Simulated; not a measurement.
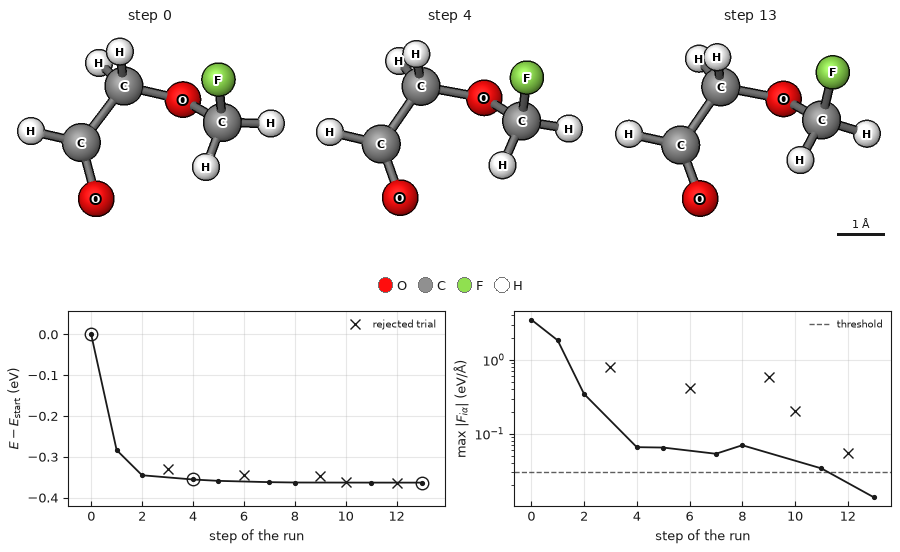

Frames of a relaxation of C3H5FO2 (coarse preliminary run), marked on the history of the run. A ball-and-stick model, seen at a tilt.

The start comes from a force field.

These are results of RKS PBE-D4/def2-SVP, not measurements.

The input:
```yaml
crystal:
  periodic: [false, false, false]
  atoms:
    - {symbol: O, position_ang: [1.441600, -1.400200, -0.709000]}
    - {symbol: C, position_ang: [1.232600, -0.917500, 0.413100]}
    - {symbol: C, position_ang: [-0.069400, -0.252500, 0.911200]}
    - {symbol: O, position_ang: [-1.060900, -0.185000, 0.032600]}
    - {symbol: C, position_ang: [-0.909900, 0.680800, -1.069500]}
    - {symbol: F, position_ang: [-0.591800, 1.921000, -0.544500]}
    - {symbol: H, position_ang: [2.077700, -0.975500, 1.159700]}
    - {symbol: H, position_ang: [-0.319600, -0.824700, 1.784900]}
    - {symbol: H, position_ang: [0.220900, 0.763200, 1.335300]}
    - {symbol: H, position_ang: [-0.109100, 0.347800, -1.688400]}
    - {symbol: H, position_ang: [-1.846800, 0.785600, -1.604900]}
basis:
  gaussian: {orbitals: def2-SVP}
hamiltonian: {xc: pbe, dispersion: d4}
relax: {f_tol: 0.03, max_steps: 200}
```

Run as
```bash
dft run in.yaml --threads 4 --pin off --events-out ev --progress --plain --max-ram 10444MiB
```

Q: Describe the path.

A: The energy falls by 0.363 eV in 8 accepted moves (13 points after the start). The largest force component goes from 3.5 to 0.014 eV/Å. The line search rejected the trial steps at points 3, 6, 9, 10, 12 of the run, counted from 0. F6 moves most after the best rigid fit: 0.35 Å. Largest moves by element: F 0.35 Å, H 0.30 Å, O 0.11 Å, C 0.10 Å. Near-neighbour distances that change, for instance: C3–O4 1.326 → 1.409 Å, C3–H8 1.074 → 1.113 Å, O1–C2 1.239 → 1.213 Å, C5–H11 1.084 → 1.110 Å. Among the angles between lasting bonds that change: O4–C3–H8 113.1° → 107.7°, O1–C2–H7 116.9° → 121.9°, O4–C5–F6 106.2° → 110.9°. From step 0 to 4: F6 moves most (0.18 Å), energy −0.355 eV. From step 4 to 13: F6 moves most (0.19 Å), energy −0.008 eV.

Time and hardware: a run of the calculation behind this (11 atoms in its input) took 17 s (wall time) on 4 threads of Arm Neoverse V1. The host was shared, and the program was a development build.
